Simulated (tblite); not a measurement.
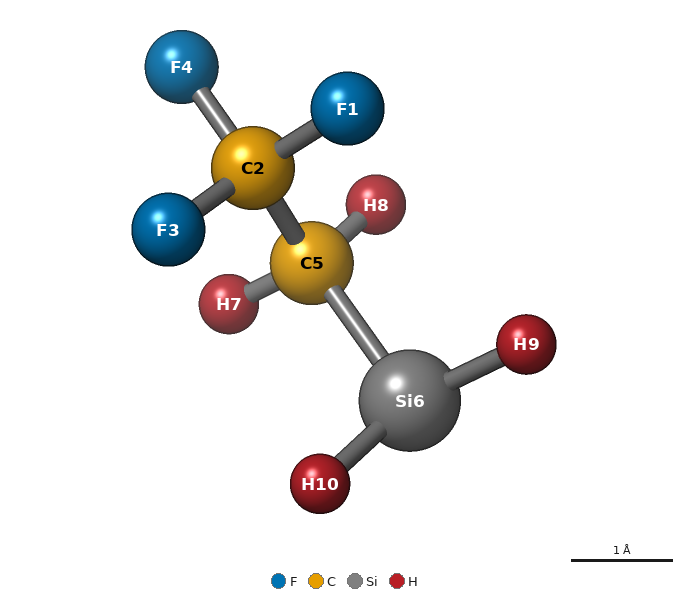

Orthographic view with a scale bar. State: neutral, doublet. Computed geometry: GFN2-xTB optimisation. A GFN2-xTB frequency run at this geometry shows a minimum.

Give an XYZ file in the frame of the picture: x to the right, y up, z towards the viewer, origin at the mean of the atomic positions.

```xyz
10
C2H4F3Si
F    0.35   1.48   0.96
C   -0.59   0.89   0.20
F   -1.43   0.28   1.05
F   -1.30   1.89  -0.36
C   -0.01  -0.06  -0.81
Si   0.97  -1.42   0.12
H   -0.83  -0.46  -1.39
H    0.63   0.52  -1.47
H    2.13  -0.86   0.80
H    0.08  -2.25   0.92
```

Cost: the GFN2-xTB harmonic vibrations run behind this (10 atoms in its input) took 0.16 s of wall time on one thread of Arm Neoverse V2, with a peak memory of 0.18 GiB. The host was shared with other jobs.
